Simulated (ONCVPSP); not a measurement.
# An ONCV potential for cobalt, from input to tests

Do these settings give a usable potential? It is generated, then checked for transferability, scattering, ghosts and hardness.

Method: ONCVPSP 4.0.1.1 (patched build), LDA (Perdew-Wang 92), scalar-relativistic.

### 1 The atom and the settings

Typed settings, in words:

- element: cobalt (Co, Z = 27)
- type: optimised norm-conserving Vanderbilt (ONCV)
- frozen core: [Ne]
- valence charge: 17
- reference configuration: 3s2 3p6 3d7 4s2
- partial waves: 3s+4s: rc 1.40 bohr, ncon 4, nbas 7, qcut 9.3 1/bohr, 2 projectors; 3p: rc 1.20 bohr, ncon 4, nbas 9, qcut 11.9 1/bohr, 2 projectors, debl 0.3 Ha; 3d: rc 1.05 bohr, ncon 4, nbas 8, qcut 15.9 1/bohr, 2 projectors, debl 0.7 Ha
- local potential: polynomial inside 0.80 bohr (lpopt 5, dvloc0 6 Ha)
- core correction: polynomial model core, fcfact 0.3

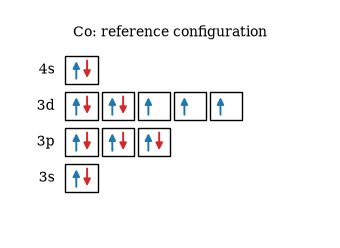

The outer shells as boxes. The arrows follow Hund's rule for the drawing; the calculation itself is spin-unpolarised.

An earlier all-electron run gives the scale for the radii.

All-electron outer shells of the reference configuration (LDA (PZ), scalar-relativistic, ld1.x):

```csv
shell,level (eV),outermost node (bohr),outermost maximum (bohr)
2p,-769.46,–,0.17
3s,-101.87,0.31,0.67
3p,-65.51,0.28,0.68
3d,-8.46,–,0.66
4s,-5.68,0.96,2.29
4p,-1.39,1.05,3.21
```

### 2 The generation run

Co.dat reads:

```
# ATOM AND REFERENCE CONFIGURATION
# atsym  z   nc   nv     iexc    psfile
  Co 27.00    3    4  -001012      upf
#
#   n    l    f
    1    0    2.00
    2    0    2.00
    2    1    6.00
    3    0    2.00
    3    1    6.00
    3    2    7.00
    4    0    2.00
#
# PSEUDOPOTENTIAL AND OPTIMIZATION
# lmax
    2
#
#   l,   rc,      ep,       ncon, nbas, qcut
    0    1.40    0.00    4    7    9.30
    1    1.20    0.00    4    9   11.90
    2    1.05    0.00    4    8   15.90
#
# LOCAL POTENTIAL
# lloc, lpopt,  rc(5),   dvloc0
    4    5    0.80    6.00
#
# VANDERBILT-KLEINMAN-BYLANDER PROJECTORs
# l, nproj, debl
    0    2    3.40
    1    2    0.30
    2    2    0.70
#
# MODEL CORE CHARGE
# icmod, fcfact, rcfact
    1    0.30    0.00
#
# LOG DERIVATIVE ANALYSIS
# epsh1, epsh2, depsh
   -5.00    5.00    0.04
#
# OUTPUT GRID
# rlmax, drl
    6.00    0.01
#
# TEST CONFIGURATIONS
# ncnf
    4
# nvcnf
#   n    l    f
    4
    3    0    2.00
    3    1    6.00
    3    2    7.00
    4    0    1.00
#
    4
    3    0    2.00
    3    1    6.00
    3    2    7.00
    4    0    0.00
#
    4
    3    0    2.00
    3    1    6.00
    3    2    6.00
    4    0    0.00
#
    4
    3    0    2.00
    3    1    6.00
    3    2    8.00
    4    0    0.00
#
```

Command:

```console
$ oncvpsp.x < Co.dat > Co.out
```

What the program wrote to Co.out (without the consistency checks and plot data):

```text
ONCVPSP  (Optimized Norm-Conservinng Vanderbilt PSeudopotential)
scalar-relativistic version 4.0.1.1, modified

#   n    l    f        energy (Ha)
    1    0    2.00    -2.7843962E+02
    2    0    2.00    -3.2967196E+01
    2    1    6.00    -2.8276502E+01
    3    0    2.00    -3.7437557E+00
    3    1    6.00    -2.4076513E+00
    3    2    7.00    -3.1094340E-01
    4    0    2.00    -2.0850416E-01

Reference configufation results
  iterations    30
  all-electron total energy (Ha)   -1.39077762D+03

Begin loop to  construct optimized pseudo wave functions
and semi-local pseudopoentials for all angular momenta

Calculating optimized projector #   1

 for l=   0

    Fraction of norm inside rc  0.966446
    Optimizing pswf for qcut=   9.29 a_B^-1,  ecut=  43.20 Ha
    Residual kinetic energy error=  4.58D-07 Ha

    Energy error per electron        Cutoff
         Ha          eV             Ha
         0.01000     0.27211       10.24
         0.00100     0.02721       25.37
         0.00010     0.00272       32.19
         0.00001     0.00027       37.26

Calculating optimized projector #   2

 for l=   0

    Fraction of norm inside rc  0.053675
    Optimizing pswf for qcut=   9.29 a_B^-1,  ecut=  43.20 Ha
    Residual kinetic energy error=  1.15D-06 Ha

    Energy error per electron        Cutoff
         Ha          eV             Ha
         0.01000     0.27211        7.69
         0.00100     0.02721       21.99
         0.00010     0.00272       31.62
         0.00001     0.00027       37.94

WARNING wellstate: negative energy specified for n= 4 l=  1
WARNING scattering state with energy  0.25000000
WARNING will be used for the first projector

   Wellstate for l =  1  n =  4
     eigenvalue =   0.2500
     asymptotic potential =   0.7500
     half-point radius =  3.1277

Calculating optimized projector #   1

 for l=   1

    Fraction of norm inside rc  0.877118
    Optimizing pswf for qcut=  11.90 a_B^-1,  ecut=  70.86 Ha
    Residual kinetic energy error=  6.19D-09 Ha

    Energy error per electron        Cutoff
         Ha          eV             Ha
         0.01000     0.27211       30.29
         0.00100     0.02721       39.31
         0.00010     0.00272       47.28
         0.00001     0.00027       54.42

Calculating optimized projector #   2

 for l=   1

    Fraction of norm inside rc  0.051034
    Optimizing pswf for qcut=  11.90 a_B^-1,  ecut=  70.86 Ha
    Residual kinetic energy error=  1.26D-08 Ha

    Energy error per electron        Cutoff
         Ha          eV             Ha
         0.01000     0.27211       22.86
         0.00100     0.02721       32.43
         0.00010     0.00272       40.86
         0.00001     0.00027       47.73

   Wellstate for l =  2  n =  4
     eigenvalue =   0.3891
     asymptotic potential =   0.8891
     half-point radius =  5.4038

Calculating optimized projector #   1

 for l=   2

    Fraction of norm inside rc  0.595587
    Optimizing pswf for qcut=  15.89 a_B^-1,  ecut= 126.26 Ha
    Residual kinetic energy error=  4.96D-07 Ha

    Energy error per electron        Cutoff
         Ha          eV             Ha
         0.01000     0.27211       75.18
         0.00100     0.02721       91.14
         0.00010     0.00272      103.71
         0.00001     0.00027      113.48

Calculating optimized projector #   2

 for l=   2

    Fraction of norm inside rc  0.056313
    Optimizing pswf for qcut=  15.89 a_B^-1,  ecut= 126.26 Ha
    Residual kinetic energy error=  6.17D-08 Ha

    Energy error per electron        Cutoff
         Ha          eV             Ha
         0.01000     0.27211       58.33
         0.00100     0.02721       78.10
         0.00010     0.00272       94.27
         0.00001     0.00027      106.90

Construct Vanderbilt / Kleinmman-Bylander projectors

B matrix Hermiticity error, ll=   0
   1   2    3.5599E-04

  Orthonormal projector coefficients  1.0957E+01  1.9517E+00

B matrix Hermiticity error, ll=   1
   1   2    3.1181E-04

  Orthonormal projector coefficients -7.1236E+00  2.7627E+00

B matrix Hermiticity error, ll=   2
   1   2    5.8315E-05

  Orthonormal projector coefficients -1.6136E+01 -4.1208E+00

Model core correction analysis
  based on d2Exc/dn_idn_j

d2excae - all-electron derivatives

   -4.090636D-02   -3.818479D-02   -2.800637D-02   -1.699169D-03
   -3.818493D-02   -3.648467D-02   -2.704696D-02   -1.664480D-03
   -2.800671D-02   -2.704719D-02   -2.240599D-02   -1.447187D-03
   -1.699205D-03   -1.664511D-03   -1.447209D-03   -1.883653D-04

d2excps - pseudofunction derivatives with no core correction

   -4.790116D-02   -4.120595D-02   -3.184683D-02   -2.261530D-03
   -4.120636D-02   -3.937959D-02   -3.099573D-02   -1.837235D-03
   -3.184728D-02   -3.099598D-02   -2.505159D-02   -1.621269D-03
   -2.261696D-03   -1.837271D-03   -1.621296D-03   -2.264760D-04

rms 2nd derivative error    3.000027E-03

Polynomial model core charge

d2excps - pseudofunction derivatives with core correction

   -3.791207D-02   -3.651982D-02   -2.866839D-02   -1.624400D-03
   -3.651978D-02   -3.654603D-02   -2.890549D-02   -1.548380D-03
   -2.866856D-02   -2.890570D-02   -2.346339D-02   -1.428035D-03
   -1.624424D-03   -1.548405D-03   -1.428056D-03   -1.855840D-04

rms 2nd derivative error    1.210781E-03

Pseudoatom total energy -146.112130

Diagnostic tests using Vanderbilt-Kleinman-Bylander pseudopotentials
  1 or more projectors used as specified by nproj input data

   l    rcore       rmatch      e in        delta e   norm test  slope test

   0   1.4015675   1.4441222  -3.7437557   0.0000056   1.0002035   1.0001833
   0   1.4015675   1.4441222  -0.2085042   0.0000039   1.0000342   1.0000266

   1   1.2068812   1.2435247  -2.4076513  -0.0000998   1.0003512   1.0003364
   1   1.2068812   1.2435247   0.2500000  -0.0004028   1.0000321   1.0000321

   2   1.0517462   1.0836795  -0.3109434  -0.0000019   1.0001243   1.0001250
   2   1.0517462   1.0836795   0.3890566  -0.0000065   1.0002509   1.0002509

 Testing for bound ghosts
   n   l    E NL Schr. Eq   E Basis Diag.   E Cutoff

   1   0       -3.743750       -3.743699     96.97
   2   0       -0.208500       -0.109464     96.97

   2   1       -2.407751       -2.407695    271.89

   3   2       -0.310945       -0.291971    311.09

 Testing for highly-localized positive-energy ghosts
       l    <radius>/rc     E Basis Diag.   E Cutoff

Test configuration 0

   n   l     f        eae           eps        diff
   1   0  2.0000 -278.43961764
   2   0  2.0000  -32.96719592
   2   1  6.0000  -28.27650171
   3   0  2.0000   -3.74375572   -3.74375015    5.57D-06
   3   1  6.0000   -2.40765133   -2.40775109   -9.98D-05
   3   2  7.0000   -0.31094340   -0.31094530   -1.90D-06
   4   0  2.0000   -0.20850416   -0.20850022    3.94D-06

    Total energies and differences
      AE_ref= -1.39077762D+03  AE_tst= -1.39077762D+03  dif=  0.00D+00
      PS_ref= -1.46112130D+02  PS_tst= -1.46112130D+02  dif= -5.40D-13
      PSP excitation error=  5.40D-13

Test configuration 1

   n   l     f        eae           eps        diff
   1   0  2.0000 -278.76873356
   2   0  2.0000  -33.28926021
   2   1  6.0000  -28.59917884
   3   0  2.0000   -4.07085381   -4.07068136    1.72D-04
   3   1  6.0000   -2.73511712   -2.73507666    4.05D-05
   3   2  7.0000   -0.63530746   -0.63541948   -1.12D-04
   4   0  1.0000   -0.48042691   -0.48038669    4.02D-05

    Total energies and differences
      AE_ref= -1.39077762D+03  AE_tst= -1.39043626D+03  dif=  3.41D-01
      PS_ref= -1.46112130D+02  PS_tst= -1.45770759D+02  dif=  3.41D-01
      PSP excitation error= -1.39D-05

Test configuration 2

   n   l     f        eae           eps        diff
   1   0  2.0000 -279.15070235
   2   0  2.0000  -33.66025973
   2   1  6.0000  -28.97112778
   3   0  2.0000   -4.44798890   -4.44773071    2.58D-04
   3   1  6.0000   -3.11245936   -3.11226155    1.98D-04
   3   2  7.0000   -1.00676468   -1.00707676   -3.12D-04

    Total energies and differences
      AE_ref= -1.39077762D+03  AE_tst= -1.38980865D+03  dif=  9.69D-01
      PS_ref= -1.46112130D+02  PS_tst= -1.45143164D+02  dif=  9.69D-01
      PSP excitation error=  3.00D-06

Test configuration 3

   n   l     f        eae           eps        diff
   1   0  2.0000 -279.88273275
   2   0  2.0000  -34.41401654
   2   1  6.0000  -29.72276643
   3   0  2.0000   -5.15475253   -5.15761426   -2.86D-03
   3   1  6.0000   -3.81085402   -3.81157374   -7.20D-04
   3   2  6.0000   -1.67140736   -1.67120524    2.02D-04

    Total energies and differences
      AE_ref= -1.39077762D+03  AE_tst= -1.38847857D+03  dif=  2.30D+00
      PS_ref= -1.46112130D+02  PS_tst= -1.43812861D+02  dif=  2.30D+00
      PSP excitation error= -2.18D-04

Test configuration 4

   n   l     f        eae           eps        diff
   1   0  2.0000 -278.56366222
   2   0  2.0000  -33.06007900
   2   1  6.0000  -28.37244271
   3   0  2.0000   -3.86524403   -3.86363907    1.60D-03
   3   1  6.0000   -2.53500769   -2.53402081    9.87D-04
   3   2  8.0000   -0.46181364   -0.46187813   -6.45D-05

    Total energies and differences
      AE_ref= -1.39077762D+03  AE_tst= -1.39053175D+03  dif=  2.46D-01
      PS_ref= -1.46112130D+02  PS_tst= -1.45866502D+02  dif=  2.46D-01
      PSP excitation error=  2.39D-04
```

It took 5.2 s on 1 thread of Neoverse-N1, shared host.

The projector energies used in the p channel were -2.408, 0.250 Ha; the program set a typed value aside.

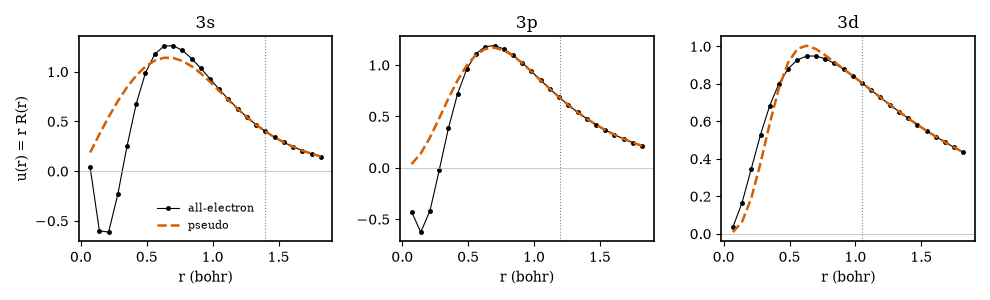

Bound waves of the atom and their pseudo partners (3s, 3p, 3d), with the matching radii dotted. The curves join 26 sampled radii, too few to resolve the innermost nodes.

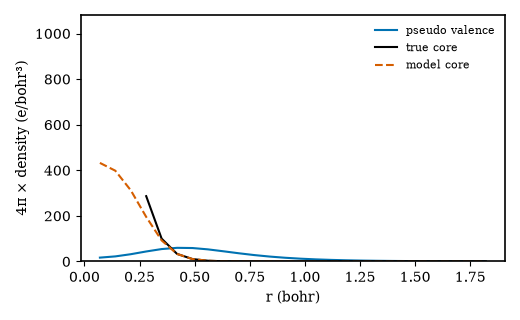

Valence density, true core and model core. The true core is left out near the nucleus, where the program caps it.

### 3 Transferability, from the output's test configurations

Energies count from the reference configuration 3s2 3p6 3d7 4s2; the error is all-electron less pseudo.

| valence configuration | charge | ΔE all-electron (eV) | error AE − PS (meV) |
| --- | --- | --- | --- |
| 3s2 3p6 3d7 4s1 | +1 | 9.289 | -0.4 |
| 3s2 3p6 3d7 4s0 | +2 | 26.367 | +0.1 |
| 3s2 3p6 3d6 4s0 | +3 | 62.560 | -5.9 |
| 3s2 3p6 3d8 4s0 | +1 | 6.690 | +6.5 |

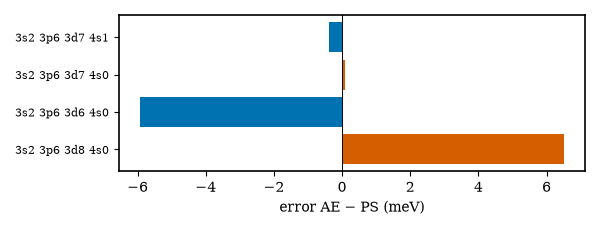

Error of the potential in each test configuration.

### 4 Logarithmic derivatives

Taken from the files of the generation run. The phase is arctan(r·R′/R) of the radial function R, unwrapped, with energies in Ha. A pole is an energy at which the radial function vanishes at the test radius. The pseudo phase is shifted by a multiple of π to meet the all-electron one at the reference energy. Levels narrower than the energy grid can be missing from the poles. The last column is the largest difference on the grid between −0.5 and +0.5 Ha.

| channel | radius (bohr) | reference (Ha) | poles AE | poles PS | window around the reference with phases within 0.05 rad (Ha) | largest difference near zero (rad) |
| --- | --- | --- | --- | --- | --- | --- |
| s | 1.42 | -0.21 | -3.37 | -3.37 | the whole range | 0.000 |
| p | 1.22 | -2.41 | -1.29 | -1.29 | the whole range | 0.000 |
| d | 1.06 | -0.31 | 1.76 | 1.76 | the whole range | 0.000 |

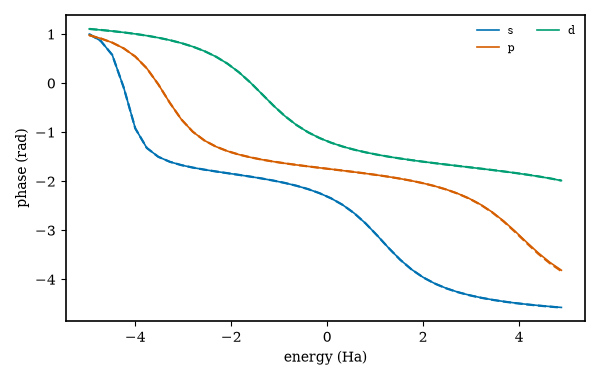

Phases by channel: all-electron solid, pseudo dashed.

### 5 Convergence and ghost test

Read off the output, the cutoffs (Ha) at which the residual kinetic energy of the hardest occupied pseudo-wave falls to 1 and 0.1 mHa per electron: 91 Ha and 104 Ha.

The program's own ghost test: no bound ghost flagged; no localised positive-energy state flagged.

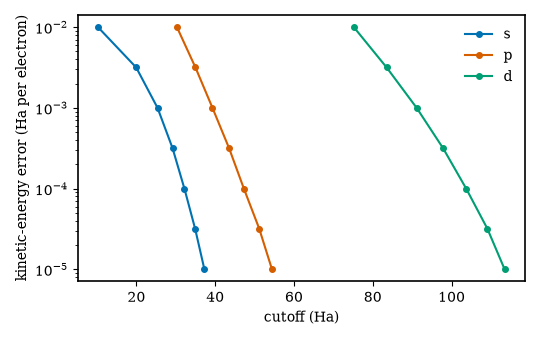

Convergence profile of the first projector's wave in each channel.

### 6 What came out

| quantity | value |
| --- | --- |
| cutoffs for 1 and 0.1 mHa per electron, occupied waves | 91 Ha and 104 Ha |
| bound ghosts | none found |
| GHOST(+) flags | none at low energy |
| largest test error (AE − PS) | +6.5 meV, for 3s2 3p6 3d8 4s0 |
| largest phase difference near zero energy, channels read | 0.000 rad |
| rms error of d²Exc/dn², without and with the model core | 3.00 and 1.21 mHa |
| projector energies reset by the program | p: -2.408, 0.250 Ha |

By total energies transferability is good: the largest error is 6.5 meV on 6.7 eV, for 3s2 3p6 3d8 4s0. It counts as very hard, with 91 Ha needed at the looser tolerance. At the looser tolerance the 3d wave is the slowest; 3p needs 39 Ha. It is free of bound ghosts as far as tested. Near zero energy the phases of the channels with partial waves agree within 0.001 rad. All of this concerns the isolated atom, not yet a solid.
